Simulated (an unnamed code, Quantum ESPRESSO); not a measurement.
# Tuning the work function of Pt(100), part 5 of 7

Aim: how a monolayer of each of several elements shifts the work function of Pt(100).

Quantum ESPRESSO 7.5; plane-wave DFT, PBE, GBRV ultrasoft pseudopotentials; geometry by the unnamed code with PAW datasets.

So far. Step 8 (SCF with pw.x, Ag overlayer): The covered face stands at 4.45 eV against 5.71 eV when clean. Step 8 (SCF with pw.x, Ag overlayer): Inside the slab this potential holds the local part of the pseudopotentials, which can be repulsive at the nuclei; only its value in the vacuum has a meaning of its own.

## (9) Projections on atomic orbitals, Ag overlayer

The input, Ag.pdos.in:

```
&projwfc
  prefix = 'Ag.esm'
  outdir = './out'
  filpdos = 'Ag.pdos'
  Emin = -13.055
  Emax = -1.054
  DeltaE = 0.1
  ngauss = 0
  degauss = 0.01
/
```

Run with:

```
$ OMP_NUM_THREADS=1 mpirun -n 4 projwfc.x -in Ag.pdos.in > Ag.pdos.out
```

Numbers of over 12 decimals in the logs are rounded to 6 here.

Log:

```text
[banner, memory and clock lines left out]
Program PROJWFC v.7.5 starts

          URL

     ./out/Ag.esm.save/

     IMPORTANT: XC functional enforced from input :
     Exchange-correlation= PBE
                           (   1   4   3   4   0   0   0)
     Any further DFT definition will be discarded
     Please, verify this is what you really want

     negative rho (up, down):  9.079E-01 0.000E+00

     Gaussian broadening (read from input): ngauss,degauss=   0    0.010000

     Calling projwave ....
     one sub-group per band group will be used

     linear algebra parallelized on   4 procs

  Problem Sizes
  natomwfc =           73
  nx       =           37
  nbnd     =           60
  nkstot   =           21
  npwx     =         1588
  nkb      =          108

     Atomic states used for projection
     (read from pseudopotential files):

     state #   1: atom   1 (Pt ), wfc  1 (l=1 m= 1)
     state #   2: atom   1 (Pt ), wfc  1 (l=1 m= 2)
     state #   3: atom   1 (Pt ), wfc  1 (l=1 m= 3)
     state #   4: atom   1 (Pt ), wfc  2 (l=2 m= 1)
     state #   5: atom   1 (Pt ), wfc  2 (l=2 m= 2)
     state #   6: atom   1 (Pt ), wfc  2 (l=2 m= 3)
     state #   7: atom   1 (Pt ), wfc  2 (l=2 m= 4)
     state #   8: atom   1 (Pt ), wfc  2 (l=2 m= 5)
     state #   9: atom   1 (Pt ), wfc  3 (l=0 m= 1)
     state #  10: atom   1 (Pt ), wfc  4 (l=1 m= 1)
     state #  11: atom   1 (Pt ), wfc  4 (l=1 m= 2)
     state #  12: atom   1 (Pt ), wfc  4 (l=1 m= 3)
     state #  13: atom   2 (Pt ), wfc  1 (l=1 m= 1)
     state #  14: atom   2 (Pt ), wfc  1 (l=1 m= 2)
     state #  15: atom   2 (Pt ), wfc  1 (l=1 m= 3)
     state #  16: atom   2 (Pt ), wfc  2 (l=2 m= 1)
     state #  17: atom   2 (Pt ), wfc  2 (l=2 m= 2)
     state #  18: atom   2 (Pt ), wfc  2 (l=2 m= 3)
     state #  19: atom   2 (Pt ), wfc  2 (l=2 m= 4)
     state #  20: atom   2 (Pt ), wfc  2 (l=2 m= 5)
     state #  21: atom   2 (Pt ), wfc  3 (l=0 m= 1)
     state #  22: atom   2 (Pt ), wfc  4 (l=1 m= 1)
     state #  23: atom   2 (Pt ), wfc  4 (l=1 m= 2)
     state #  24: atom   2 (Pt ), wfc  4 (l=1 m= 3)
     state #  25: atom   3 (Pt ), wfc  1 (l=1 m= 1)
     state #  26: atom   3 (Pt ), wfc  1 (l=1 m= 2)
     state #  27: atom   3 (Pt ), wfc  1 (l=1 m= 3)
     state #  28: atom   3 (Pt ), wfc  2 (l=2 m= 1)
     state #  29: atom   3 (Pt ), wfc  2 (l=2 m= 2)
     state #  30: atom   3 (Pt ), wfc  2 (l=2 m= 3)
     state #  31: atom   3 (Pt ), wfc  2 (l=2 m= 4)
     state #  32: atom   3 (Pt ), wfc  2 (l=2 m= 5)
     state #  33: atom   3 (Pt ), wfc  3 (l=0 m= 1)
     state #  34: atom   3 (Pt ), wfc  4 (l=1 m= 1)
     state #  35: atom   3 (Pt ), wfc  4 (l=1 m= 2)
     state #  36: atom   3 (Pt ), wfc  4 (l=1 m= 3)
     state #  37: atom   4 (Pt ), wfc  1 (l=1 m= 1)
     state #  38: atom   4 (Pt ), wfc  1 (l=1 m= 2)
     state #  39: atom   4 (Pt ), wfc  1 (l=1 m= 3)
     state #  40: atom   4 (Pt ), wfc  2 (l=2 m= 1)
     state #  41: atom   4 (Pt ), wfc  2 (l=2 m= 2)
     state #  42: atom   4 (Pt ), wfc  2 (l=2 m= 3)
     state #  43: atom   4 (Pt ), wfc  2 (l=2 m= 4)
     state #  44: atom   4 (Pt ), wfc  2 (l=2 m= 5)
     state #  45: atom   4 (Pt ), wfc  3 (l=0 m= 1)
     state #  46: atom   4 (Pt ), wfc  4 (l=1 m= 1)
     state #  47: atom   4 (Pt ), wfc  4 (l=1 m= 2)
     state #  48: atom   4 (Pt ), wfc  4 (l=1 m= 3)
     state #  49: atom   5 (Pt ), wfc  1 (l=1 m= 1)
     state #  50: atom   5 (Pt ), wfc  1 (l=1 m= 2)
     state #  51: atom   5 (Pt ), wfc  1 (l=1 m= 3)
     state #  52: atom   5 (Pt ), wfc  2 (l=2 m= 1)
     state #  53: atom   5 (Pt ), wfc  2 (l=2 m= 2)
     state #  54: atom   5 (Pt ), wfc  2 (l=2 m= 3)
     state #  55: atom   5 (Pt ), wfc  2 (l=2 m= 4)
     state #  56: atom   5 (Pt ), wfc  2 (l=2 m= 5)
     state #  57: atom   5 (Pt ), wfc  3 (l=0 m= 1)
     state #  58: atom   5 (Pt ), wfc  4 (l=1 m= 1)
     state #  59: atom   5 (Pt ), wfc  4 (l=1 m= 2)
     state #  60: atom   5 (Pt ), wfc  4 (l=1 m= 3)
     state #  61: atom   6 (Ag ), wfc  1 (l=0 m= 1)
     state #  62: atom   6 (Ag ), wfc  2 (l=1 m= 1)
     state #  63: atom   6 (Ag ), wfc  2 (l=1 m= 2)
     state #  64: atom   6 (Ag ), wfc  2 (l=1 m= 3)
     state #  65: atom   6 (Ag ), wfc  3 (l=2 m= 1)
     state #  66: atom   6 (Ag ), wfc  3 (l=2 m= 2)
     state #  67: atom   6 (Ag ), wfc  3 (l=2 m= 3)
     state #  68: atom   6 (Ag ), wfc  3 (l=2 m= 4)
     state #  69: atom   6 (Ag ), wfc  3 (l=2 m= 5)
     state #  70: atom   6 (Ag ), wfc  4 (l=0 m= 1)
     state #  71: atom   6 (Ag ), wfc  5 (l=1 m= 1)
     state #  72: atom   6 (Ag ), wfc  5 (l=1 m= 2)
     state #  73: atom   6 (Ag ), wfc  5 (l=1 m= 3)

[... projections of each state ...]
Lowdin Charges:

     Atom #   1: total charge =  15.9701, s =  0.4470,
     Atom #   1: total charge =  15.9701, p =  6.7807, pz=  2.1808, px=  2.3000, py=  2.3000,
     Atom #   1: total charge =  15.9701, d =  8.7424, dz2=  1.8383, dxz=  1.7562, dyz=  1.7562, dx2-y2=  1.5826, dxy=  1.8091,
     Atom #   2: total charge =  16.0092, s =  0.3538,
     Atom #   2: total charge =  16.0092, p =  7.0258, pz=  2.3611, px=  2.3324, py=  2.3324,
     Atom #   2: total charge =  16.0092, d =  8.6296, dz2=  1.8300, dxz=  1.6432, dyz=  1.6432, dx2-y2=  1.6726, dxy=  1.8406,
     Atom #   3: total charge =  15.9843, s =  0.3503,
     Atom #   3: total charge =  15.9843, p =  6.9920, pz=  2.3350, px=  2.3285, py=  2.3285,
     Atom #   3: total charge =  15.9843, d =  8.6420, dz2=  1.8185, dxz=  1.6633, dyz=  1.6633, dx2-y2=  1.6807, dxy=  1.8162,
     Atom #   4: total charge =  15.9950, s =  0.3529,
     Atom #   4: total charge =  15.9950, p =  6.9871, pz=  2.3322, px=  2.3275, py=  2.3275,
     Atom #   4: total charge =  15.9950, d =  8.6550, dz2=  1.8068, dxz=  1.6850, dyz=  1.6850, dx2-y2=  1.6385, dxy=  1.8398,
     Atom #   5: total charge =  16.0982, s =  0.3701,
     Atom #   5: total charge =  16.0982, p =  6.9873, pz=  2.3378, px=  2.3248, py=  2.3248,
     Atom #   5: total charge =  16.0982, d =  8.7408, dz2=  1.7764, dxz=  1.7584, dyz=  1.7584, dx2-y2=  1.5876, dxy=  1.8600,
     Atom #   6: total charge =  18.8890, s =  2.3641,
     Atom #   6: total charge =  18.8890, p =  6.7729, pz=  2.1720, px=  2.3005, py=  2.3005,
     Atom #   6: total charge =  18.8890, d =  9.7520, dz2=  1.9696, dxz=  1.9492, dyz=  1.9492, dx2-y2=  1.9258, dxy=  1.9581,
     Spilling Parameter:   0.0005

Note: The following floating-point exceptions are signalling: IEEE_DIVIDE_BY_ZERO IEEE_UNDERFLOW_FLAG
Note: The following floating-point exceptions are signalling: IEEE_DIVIDE_BY_ZERO IEEE_UNDERFLOW_FLAG
Note: The following floating-point exceptions are signalling: IEEE_DIVIDE_BY_ZERO IEEE_UNDERFLOW_FLAG
Note: The following floating-point exceptions are signalling: IEEE_DIVIDE_BY_ZERO IEEE_UNDERFLOW_FLAG
```

Numbers from this step:

| Property | Result |
| --- | --- |
| spilling of the projection | 5.00e-4 |

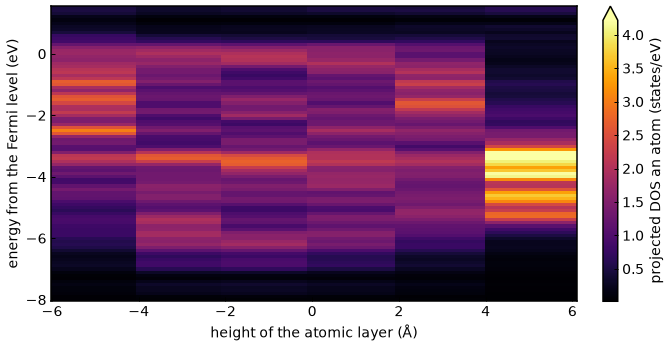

Projected DOS an atom over height of the atomic layer and energy from the Fermi level. Columns are the atomic layers from the bottom up.

The atomic orbitals miss 0.1 % of the occupied states; for empty states the projections can miss much more.

## (10) Relaxation with the unnamed code, Au overlayer

Level of this step: plane-wave DFT, PBE, unnamed-code PAW (unnamed code).

System of this step: Pt(100), 5 layers, one monolayer of Au on hollow sites. The cell holds 6 atoms: 5 Pt and 1 Au. Cell: a = 2.772 Å, b = 2.772 Å, c = 26.840 Å, α = 90.0°, β = 90.0°, γ = 90.0°. It derives from Pt. Vacuum lies along c.

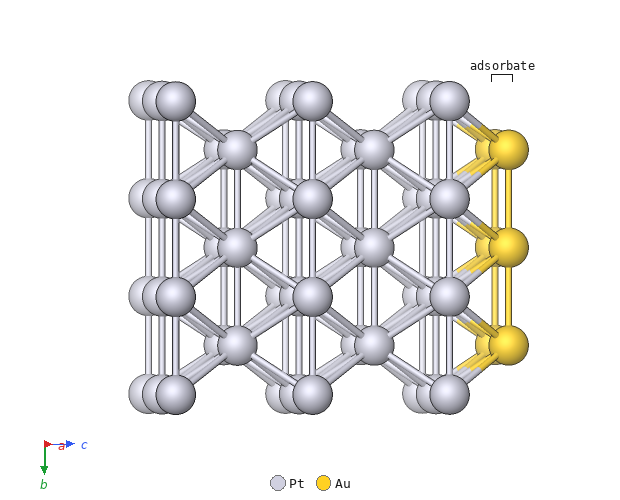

The cell of this step (platinum light grey, gold yellow). 2×3×1 cells are drawn. Some periodic images of atoms are drawn too.

The input, input.yaml:

```yaml
crystal:
  lattice:
    - [2.7718585823, 0.0, 0.0]
    - [0.0, 2.7718585823, 0.0]
    - [0.0, 0.0, 26.84]
  atoms:
    - { symbol: Pt, position: [0.0, 0.0, 0.3092399404] }
    - { symbol: Pt, position: [0.5, 0.5, 0.3822652757] }
    - { symbol: Pt, position: [0.0, 0.0, 0.455290611] }
    - { symbol: Pt, position: [0.5, 0.5, 0.5283159463] }
    - { symbol: Pt, position: [0.0, 0.0, 0.6013412817] }
    - { symbol: Au, position: [0.5, 0.5, 0.671607602] }
kpoints:
  mp_grid: { grid: [10, 10, 1] }
hamiltonian:
  xc: pbe
scf:
  occupations: { method: fermi_dirac, width: 0.1 }
  convergence: { dr2_threshold: 1.0e-08 }
efield:
  axis: 3
  dipole_correction: true
  ramp_position: 0.97
  ramp_width: 0.04
relax:
  f_tol: 0.01
  constraints: [{ sites: [0, 1, 2] }]
output:
  write_potential: true
  write_density: true
  volumetric_format: npy
```

Run with:

```
$ dft run input.yaml --threads 4 --pin off --max-ram 8192MiB --backend cpu --events-out ev --progress --plain --runs-dir out
```

Log:

```text
[...]
Crystal: 6 atoms, lattice volume = 206.217 Å³
Basis set: ecut = 420 eV, 4101 PW (Γ), exchange–correlation on 40×40×360 points (8 copies of the dense FFT grid, shifted against one another)
Bands: 66, of which v1, the nominal top of the filled ones, is band 55 counted from 1 (54 counted from 0)
Symmetry: 8 space group operations
[...]
F+E_penalty+E_count = -75763.11783625 eV   max|allowed force component| = 1.561e-4 eV/Å
  atoms:
    - { symbol: Pt, position: [0.0, 0.0, 0.309240] }
    - { symbol: Pt, position: [0.5, 0.5, 0.382265] }
    - { symbol: Pt, position: [0.0, 0.0, 0.455291] }
    - { symbol: Pt, position: [0.5, 0.5, 0.530692] }
    - { symbol: Pt, position: [8.50378939671546e-18, 0.0, 0.605861] }
    - { symbol: Au, position: [0.5, 0.5, 0.686050] }
[key lines of the parts left out:]
SCF converged after 6 iterations
Free energy (F): -75763.117836 eV
Fermi energy:    7.180874 eV
Dipole field:    D = 0.013926 V/Å  (p = 0.015870 e·Å, saw-weighted, corrected)
Work function:   Φ+ = 5.2640 eV   Φ− = 5.6378 eV
```

Elapsed: 28 s, on 4 threads; peak memory 0.67 GiB; 1.8 min of CPU time.

Step by step:

| step | energy less that of the first step (eV) | largest force component (eV/Å) |
| --- | --- | --- |
| 1 | 0.0000 | 1.8731 |
| 2 | -0.1934 | 0.5203 |
| 3 | -0.2475 | 0.0987 |
| 4 | -0.2480 | 0.0140 |
| 5 | -0.2480 | 0.0002 |

Forces are held to the 8 operations that the run works with; a distortion that breaks them can't arise in this run.

The atoms that moved most (Å):

| atom | dx | dy | dz | length |
| --- | --- | --- | --- | --- |
| Au6 | 0.000 | 0.000 | 0.388 | 0.388 |
| Pt5 | 0.000 | 0.000 | 0.121 | 0.121 |
| Pt4 | 0.000 | 0.000 | 0.064 | 0.064 |

The relaxed structure:

```xyz
6
Lattice="2.7719 0.0000 0.0000 0.0000 2.7719 0.0000 0.0000 0.0000 26.8400" Properties=species:S:1:pos:R:3
Pt    0.0000    0.0000    8.3000
Pt    1.3859    1.3859   10.2600
Pt    0.0000    0.0000   12.2200
Pt    1.3859    1.3859   14.2438
Pt    0.0000    0.0000   16.2613
Au    1.3859    1.3859   18.4136
```

The relaxation lowers the energy by 41 meV an atom. Held were the atoms numbered 1, 2 and 3; the forces quoted are those on the free ones.

Numbers from this step:

| Property | Result |
| --- | --- |
| free energy | -75763.1178 eV |
| energy at zero smearing | -75762.9778 eV |
| smearing term TS | 0.2800 eV |
| Fermi energy | 7.181 eV |
| work function of the upper face | 5.264 eV |
| work function of the lower face | 5.638 eV |
| dipole along the normal | 0.01587 e·Å |

## (11) Self-consistent run, Au overlayer

Level of this step: plane-wave DFT, PBE, GBRV ultrasoft pseudopotentials (Quantum ESPRESSO 7.5).

The input, Au.esm.in:

```
&control
  prefix = 'Au.esm'
  outdir = './out'
  pseudo_dir = './pseudo'
  calculation = 'scf'
  tprnfor = .true.
/
&system
  ibrav = 0
  nat = 6
  ntyp = 2
  ecutwfc = 40
  ecutrho = 200
  occupations = 'smearing'
  smearing = 'mv'
  degauss = 0.02
  assume_isolated = 'esm'
  esm_bc = 'bc1'
/
&electrons
  conv_thr = 1e-07
  mixing_beta = 0.4
  electron_maxstep = 120
  mixing_mode = 'local-TF'
/
ATOMIC_SPECIES
  Pt  195.0840  pt_pbe_v1.4.uspp.F.UPF
  Au  196.9666  au_pbe_v1.uspp.F.UPF
CELL_PARAMETERS angstrom
  2.77185858230000 0.00000000000000 0.00000000000000
  0.00000000000000 2.77185858230000 0.00000000000000
  0.00000000000000 0.00000000000000 26.84000000000000
ATOMIC_POSITIONS crystal
  Pt  0.000000000000 0.000000000000 -0.188404780231
  Pt  0.500000000000 0.500000000000 -0.115379444931
  Pt  0.000000000000 0.000000000000 -0.042354109631
  Pt  0.500000000000 0.500000000000 0.033047235521
  Pt  0.000000000000 0.000000000000 0.108216710322
  Au  0.500000000000 0.500000000000 0.188404780231
K_POINTS automatic
  10 10 1 0 0 0
```

Run with:

```
$ OMP_NUM_THREADS=1 mpirun -n 4 pw.x -nk 4 -in Au.esm.in > Au.esm.out
```

Log:

```text
[banner, memory and clock lines left out]
Program PWSCF v.7.5 starts

          URL

     Message from routine setup:
     using ibrav=0 with symmetry is DISCOURAGED, use correct ibrav instead

     G-vector sticks info

     bravais-lattice index     =            0
     lattice parameter (alat)  =       5.2381  a.u.
     unit-cell volume          =    1391.6219 (a.u.)^3
     number of atoms/cell      =            6
     number of atomic types    =            2
     number of electrons       =        91.00
     number of Kohn-Sham states=           55
     kinetic-energy cutoff     =      40.0000  Ry
     charge density cutoff     =     200.0000  Ry
     scf convergence threshold =      1.0E-07
     mixing beta               =       0.4000
     number of iterations used =            8  local-TF  mixing
     Exchange-correlation= SLA  PW   PBE  PBE
                           (   1   4   3   4   0   0   0)

     Effective Screening Medium Method
     Boundary Conditions: Vacuum-Slab-Vacuum
     total charge in unit cell        =   0.0000
     grid points for fit at edges     =        4

     celldm(1)=   5.238054  celldm(2)=   0.000000  celldm(3)=   0.000000
     celldm(4)=   0.000000  celldm(5)=   0.000000  celldm(6)=   0.000000

     crystal axes: (cart. coord. in units of alat)
               a(1) = (   1.000000   0.000000   0.000000 )
               a(2) = (   0.000000   1.000000   0.000000 )
               a(3) = (   0.000000   0.000000   9.683034 )

     reciprocal axes: (cart. coord. in units 2 pi/alat)
               b(1) = (  1.000000  0.000000  0.000000 )
               b(2) = (  0.000000  1.000000  0.000000 )
               b(3) = (  0.000000  0.000000  0.103273 )

     PseudoPot. # 1 for Pt read from file:
     ./pseudo/pt_pbe_v1.4.uspp.F.UPF
     Pseudo is Ultrasoft + core correction, Zval = 16.0
     Generated by new atomic code, or converted to UPF format
     Using radial grid of  985 points,  6 beta functions with:
                l(1) =   0
                l(2) =   0
                l(3) =   1
                l(4) =   1
                l(5) =   2
                l(6) =   2
     Q(r) pseudized with  8 coefficients,  rinner =    1.300   1.300   1.300
                                                       1.300   1.300

     PseudoPot. # 2 for Au read from file:
     ./pseudo/au_pbe_v1.uspp.F.UPF
     Pseudo is Ultrasoft + core correction, Zval = 11.0
     Generated by new atomic code, or converted to UPF format
     Using radial grid of  985 points,  7 beta functions with:
                l(1) =   0
                l(2) =   0
                l(3) =   1
                l(4) =   1
                l(5) =   2
                l(6) =   2
                l(7) =   3
     Q(r) pseudized with  6 coefficients,  rinner =    1.900   1.900   1.900
                                                       1.900   1.900   1.900
[...]
iteration #114     ecut=    40.00 Ry     beta= 0.40
     Davidson diagonalization with overlap
     c_bands:  2 eigenvalues not converged
     c_bands:  3 eigenvalues not converged
     c_bands:  2 eigenvalues not converged
     c_bands:  5 eigenvalues not converged
     ethr =  1.00E-02,  avg # of iterations = 21.0

     negative rho (up, down):  9.542E+00 0.000E+00

     total energy              =   -1844.57555576 Ry
     estimated scf accuracy    <   10453.31817242 Ry

     iteration #115     ecut=    40.00 Ry     beta= 0.40
     Davidson diagonalization with overlap
     c_bands:  1 eigenvalues not converged
     ethr =  1.00E-02,  avg # of iterations = 35.5

     negative rho (up, down):  9.883E+00 0.000E+00

     total energy              =   -3010.29908758 Ry
     estimated scf accuracy    <   31376.80025420 Ry

     iteration #116     ecut=    40.00 Ry     beta= 0.40
     Davidson diagonalization with overlap
     ethr =  1.00E-02,  avg # of iterations =  3.9

     negative rho (up, down):  6.332E+00 0.000E+00

     total energy              =   -1469.78331202 Ry
     estimated scf accuracy    <   31642.94771523 Ry

     iteration #117     ecut=    40.00 Ry     beta= 0.40
     Davidson diagonalization with overlap
     c_bands:  2 eigenvalues not converged
     c_bands:  1 eigenvalues not converged
     c_bands:  1 eigenvalues not converged
     c_bands:  4 eigenvalues not converged
     ethr =  1.00E-02,  avg # of iterations = 32.3

     negative rho (up, down):  1.095E+01 0.000E+00

     total energy              =   -2846.93441795 Ry
     estimated scf accuracy    <   22989.27848455 Ry

     iteration #118     ecut=    40.00 Ry     beta= 0.40
     Davidson diagonalization with overlap
     c_bands:  4 eigenvalues not converged
     c_bands:  1 eigenvalues not converged
     c_bands:  5 eigenvalues not converged
     c_bands:  3 eigenvalues not converged
     ethr =  1.00E-02,  avg # of iterations = 23.0

     negative rho (up, down):  1.401E+01 0.000E+00

     total energy              =   -3318.47336207 Ry
     estimated scf accuracy    <   31466.37818630 Ry

     iteration #119     ecut=    40.00 Ry     beta= 0.40
     Davidson diagonalization with overlap
     c_bands:  3 eigenvalues not converged
     c_bands:  2 eigenvalues not converged
     ethr =  1.00E-02,  avg # of iterations = 17.3

     negative rho (up, down):  1.496E+01 0.000E+00

     total energy              =   -2102.36806729 Ry
     estimated scf accuracy    <   32293.59836762 Ry

     iteration #120     ecut=    40.00 Ry     beta= 0.40
     Davidson diagonalization with overlap
     c_bands:  1 eigenvalues not converged
     c_bands:  4 eigenvalues not converged
     ethr =  1.00E-02,  avg # of iterations = 13.9

     negative rho (up, down):  1.661E+01 0.000E+00

     total energy              =   -2365.10186964 Ry
     estimated scf accuracy    <   30807.52417225 Ry

     End of self-consistent calculation

     convergence NOT achieved after 120 iterations: stopping

     XML data file, charge density

Note: The following floating-point exceptions are signalling: IEEE_DIVIDE_BY_ZERO IEEE_UNDERFLOW_FLAG
Note: The following floating-point exceptions are signalling: IEEE_DIVIDE_BY_ZERO IEEE_UNDERFLOW_FLAG
Note: The following floating-point exceptions are signalling: IEEE_DIVIDE_BY_ZERO IEEE_UNDERFLOW_FLAG
Note: The following floating-point exceptions are signalling: IEEE_DIVIDE_BY_ZERO IEEE_UNDERFLOW_FLAG
```

The run ended without convergence. The estimated SCF accuracy went from 1.95e+03 Ry in the first cycle kept to 13.5 Ry at best and 3.08e+04 Ry in the last.

More iterations help only where the error still falls; otherwise the mixing, the start or the set-up has to change.

(Continued in part 6 of 7.)

[Logs are printed without paths, hosts, clocks, repeated set-up lines and the standing remarks that a program may print on its own settings, such as how far it seeks lower states.]

[Hosts, paths, dates, database ids (printed as entryN), source tags and the programs' standing remarks are cut or masked in the printed files.]

[Maps of the electrostatic potential energy from the unnamed code leave out the sawtooth potential of an applied field or a dipole correction, so their vacuum need not be flat; planar profiles and work functions include it.]
